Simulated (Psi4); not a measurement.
# SbClF (SMILES [F][Sb][Cl]) at UM06-2X/def2-TZVPD (core potential, sweep point 6)

Aim: the vertical electron affinity of SbClF at UM06-2X/def2-TZVPD (core potential, sweep point 6), from 2 runs. The job is set up through a Python script.

The results are computed with Psi4 1.11.

4 further runs of the same task are left out: 4 set aside as unsound or not needed.

**1. The molecule**

SbClF: 3 atoms, total charge 0, spin state doublet. SMILES: `[F][Sb][Cl]`. The coordinates come from a PBE0-D4/def2-TZVP relaxation.

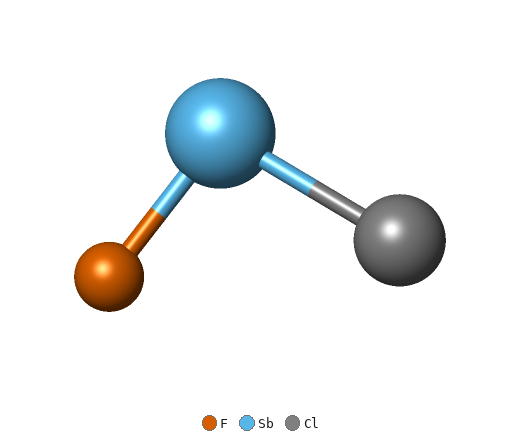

The structure, seen from a chosen angle (fluorine orange, antimony blue, chlorine grey).

**2. The energy at UM06-2X/def2-TZVPD (core potential, sweep point 6)**

Input file clfsb.py:

```python
import psi4

psi4.set_memory(1600000000)
psi4.set_num_threads(1)
psi4.core.set_output_file('clfsb.out', False)

mol = psi4.geometry("""
0 2
F     -1.66050235     2.32776464    -0.65686880
Sb    -1.13553643    -1.24400671    -0.69390743
Cl     2.77544076    -1.20602321     1.32564288
units bohr
symmetry c1
""")

options = {'reference': 'uks', 'puream': True, 'scf_type': 'pk', 'dft_radial_points': 99, 'dft_spherical_points': 590, 'maxiter': 150}
psi4.set_options(options)

result, w = psi4.energy('m06-2x/def2-TZVPD', return_wfn=True)
print('E =', round(result, 9))
```

Run with:

```bash
python clfsb.py
```

clfsb.out:

```text
[...]
    !!!  WARNING: ECP capability is in beta. Please check occupations closely.  !!!
[...]
  Running in c1 symmetry.
[...]
  Nuclear repulsion =  171.629092775516796
[...]
  Multiplicity = 2
[...]
  Nalpha       = 25
  Nbeta        = 24
[...]
    Number of basis functions: 142
[...]
   @UKS iter   1:  -800.05098336583285   -1.43451e+00   5.47260e-03 DIIS/ADIIS
[...]
   @UKS iter  10:  -800.28943278449708   -8.98955e-08   5.98929e-07 DIIS
[...]
   @S^2 Observed:                7.597064886E-01
[...]
    Orbital Energies [Eh]
    ---------------------
    Alpha Occupied:
       1A   -102.641045     2A    -25.220569     3A     -9.804291
       4A     -7.524494     5A     -7.522623     6A     -7.521706
       7A     -6.018623     8A     -4.218991     9A     -4.216074
      10A     -4.214958    11A     -1.510646    12A     -1.503207
      13A     -1.500793    14A     -1.498556    15A     -1.497423
      16A     -1.288516    17A     -0.919056    18A     -0.656647
      19A     -0.518929    20A     -0.515586    21A     -0.504628
      22A     -0.413714    23A     -0.407981    24A     -0.393674
      25A     -0.274313
    Alpha Virtual:
[...]
  @UKS Final Energy:  -800.28943278449708
   => Energetics <=
    Nuclear Repulsion Energy =            171.6290927755167957
    One-Electron Energy =               -1537.0273635137434667
    Two-Electron Energy =                 592.8911517530754054
    DFT Exchange-Correlation Energy =     -27.7823137993457117
    Empirical Dispersion Energy =           0.0000000000000000
    VV10 Nonlocal Energy =                  0.0000000000000000
    Total Energy =                       -800.2894327844970803
[...]
 Multipole Moments:
 ------------------------------------------------------------------------------------
     Multipole            Electronic (a.u.)      Nuclear  (a.u.)        Total (a.u.)
 ------------------------------------------------------------------------------------
 L = 1.  Multiply by 2.5417464519 to convert [e a0] to [Debye]
 Dipole X            :        -30.7602305           30.0452312           -0.7149992
 Dipole Y            :        -14.3949000           13.4444810           -0.9504190
 Dipole Z            :          0.0000023           -0.0000000            0.0000023
 Magnitude           :                                                    1.1893360
[...]
```

The script printed:

```text
E = -800.289432784
```

Wall time 32 s (1 thread of Intel Xeon 6975P-C (Granite Rapids), shared host); peak memory 1.1 GiB.

**3. The singlet anion, same level**

Input file clfsb.py:

```python
import psi4

psi4.set_memory('1600 MB')
psi4.set_num_threads(1)
psi4.set_output_file('clfsb.out', False)

geom = psi4.geometry("""
-1 1
F     -1.66050235     2.32776464    -0.65686880
Sb    -1.13553643    -1.24400671    -0.69390743
Cl     2.77544076    -1.20602321     1.32564288
units au
symmetry c1
""")

psi4.set_options(dict(basis='def2-TZVPD', puream=True, scf_type='pk', dft_radial_points=99, dft_spherical_points=590))

result = psi4.energy('m06-2x')
print(f'total energy {result:.8f} hartree = {result * 27.211386:.5f} eV')
```

Run with:

```bash
python clfsb.py
```

clfsb.out:

```text
[...]
    !!!  WARNING: ECP capability is in beta. Please check occupations closely.  !!!
[...]
  Running in c1 symmetry.
[...]
  Nuclear repulsion =  171.629092775516796
[...]
  Multiplicity = 1
[...]
  Nalpha       = 25
  Nbeta        = 25
[...]
    Number of basis functions: 142
[...]
   @RKS iter   1:  -799.92720197724475   -1.31073e+00   6.57227e-03 DIIS/ADIIS
[...]
   @RKS iter  10:  -800.33509239408920   -6.23018e-08   5.34304e-07 DIIS
[...]
    Orbital Energies [Eh]
    ---------------------
    Doubly Occupied:
       1A   -102.437348     2A    -25.007616     3A     -9.601677
       4A     -7.321958     5A     -7.319744     6A     -7.319010
       7A     -5.758972     8A     -3.963870     9A     -3.960295
      10A     -3.947000    11A     -1.259122    12A     -1.248654
      13A     -1.235694    14A     -1.233322    15A     -1.232741
      16A     -1.076156    17A     -0.716770    18A     -0.418638
      19A     -0.309071    20A     -0.306172    21A     -0.291214
      22A     -0.210760    23A     -0.207846    24A     -0.179691
      25A     -0.013158
[...]
  @RKS Final Energy:  -800.33509239408920
   => Energetics <=
    Nuclear Repulsion Energy =            171.6290927755167957
    One-Electron Energy =               -1548.0872305280122418
    Two-Electron Energy =                 604.0241186551340888
    DFT Exchange-Correlation Energy =     -27.9010732967277342
    Empirical Dispersion Energy =           0.0000000000000000
    VV10 Nonlocal Energy =                  0.0000000000000000
    Total Energy =                       -800.3350923940892017
[...]
 Multipole Moments:
 ------------------------------------------------------------------------------------
     Multipole            Electronic (a.u.)      Nuclear  (a.u.)        Total (a.u.)
 ------------------------------------------------------------------------------------
 L = 1.  Multiply by 2.5417464519 to convert [e a0] to [Debye]
 Dipole X            :        -30.4390749           30.0452312           -0.3938437
 Dipole Y            :        -13.9114848           13.4444810           -0.4670039
 Dipole Z            :          0.0000315           -0.0000000            0.0000315
 Magnitude           :                                                    0.6109054
[...]
```

On the terminal:

```text
total energy -800.33509239 hartree = -21778.22713 eV
```

Wall time 23 s (1 thread of Intel Xeon 6975P-C (Granite Rapids), shared host); peak memory 1.1 GiB.

**4. Outcome**

Level: UM06-2X/def2-TZVPD (core potential, sweep point 6).

```
                                                            quantity          value
                                         doublet SbClF: total energy  -800.28943 Eh
                                        doublet SbClF: dipole moment         3.02 D
                   doublet SbClF: HOMO energy (highest over α and β)       -7.46 eV
                    doublet SbClF: LUMO energy (lowest over α and β)       -2.39 eV
                                                 doublet SbClF: ⟨S²⟩          0.760
                                         singlet anion: total energy  -800.33509 Eh
                                          singlet anion: HOMO energy       -0.36 eV
                                          singlet anion: LUMO energy        3.69 eV
singlet anion: HOMO–LUMO gap (to an unbound level, set by the basis)        4.05 eV
                   vertical electron affinity (to the singlet anion)       1.242 eV
```

What this shows: At fixed nuclei the extra electron is bound by 1.24 eV (120 kJ/mol).
